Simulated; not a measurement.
# Ionisation energy of 2H-WTe₂ under Ga₂S₂

2H-WTe₂ under Ga₂S₂ between vacuum on both sides (PBE-D3(BJ), 18 × 18 k-points in the plane). The curve is the electrostatic potential energy of an electron, averaged over planes parallel to the surface; zero is the valence edge.

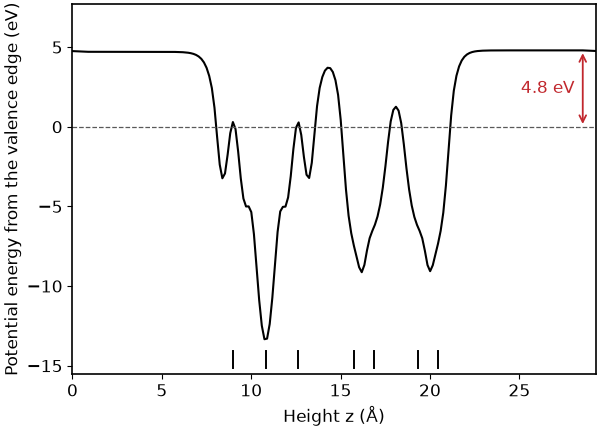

Away from the layers the potential is flat, and its height above the valence edge is the ionisation energy: 4.8 eV on the upper face and 4.7 eV on the lower one. The ticks at the foot mark the seven atomic layers, 11.4 Å from the first to the last. Near the atoms the curve depends on how their cores are smoothed; only its flat parts count here. PBE puts the valence edge too high as a rule, so measured ionisation energies tend to be larger. Both sheets share one cell in the plane, so at least one of them is strained.

Values given without a source come from calculations.

Run time: 68 s on 4 threads of Intel Xeon at 2.50GHz (Skylake/Cascade Lake), shared host (SCF, bands and DOS, PBE-D3(BJ), Ga2Te2WS2, 7 atoms, k-mesh 18×18×1, cutoff 420 eV).
